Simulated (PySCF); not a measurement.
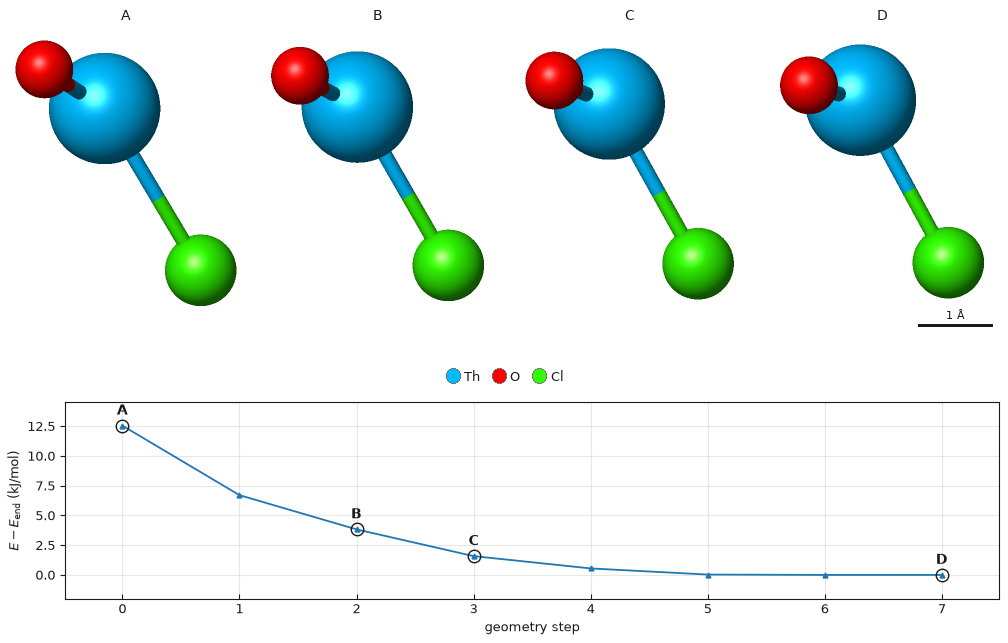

Frames of a relaxation of ThOCl (charge +1), marked on the history of the run. Style: ball-and-stick. Shown from a free direction.

These are results of RKS PBE0, Th Stuttgart RSC 1997 with ECP60, O def2-SVP, Cl def2-SVP; non-relativistic Hamiltonian with scalar-relativistic core potentials; density fitting in PySCF 2.14.0, not measurements. Set-up: symmetry kept (Cs).

Describe the path.

The O atom moves most after the best rigid fit: 0.25 Å. Largest moves by element: O 0.25 Å, Cl 0.23 Å, Th 0.18 Å. Near-neighbour distances that change, for instance: Cl–Th 2.628 → 2.525 Å, O–Th 1.825 → 1.808 Å. Bond angles that change, for instance: O–Th–Cl 131.8° → 113.0°. Over 7 geometry steps the energy falls by 12.5 kJ/mol. The largest force component goes from 1 to 0.0041 eV/Å. The run took 38 s on 2 threads of Arm Neoverse V1, with other jobs on the host, peak memory 0.63 GiB. From step 0 to 2: the Cl atom moves most (0.12 Å), energy −8.72 kJ/mol. From step 2 to 3: the O atom moves most (0.07 Å), energy −2.25 kJ/mol. From step 3 to 7: the O atom moves most (0.07 Å), energy −1.58 kJ/mol.

```csv
step,"E − E(0), kJ/mol","largest force component, eV/Å"
0,0.00,1.0290
1,-5.84,0.5499
2,-8.72,0.3619
3,-10.96,0.6535
4,-12.00,0.6565
5,-12.51,0.0904
6,-12.54,0.0118
7,-12.54,0.0041
```
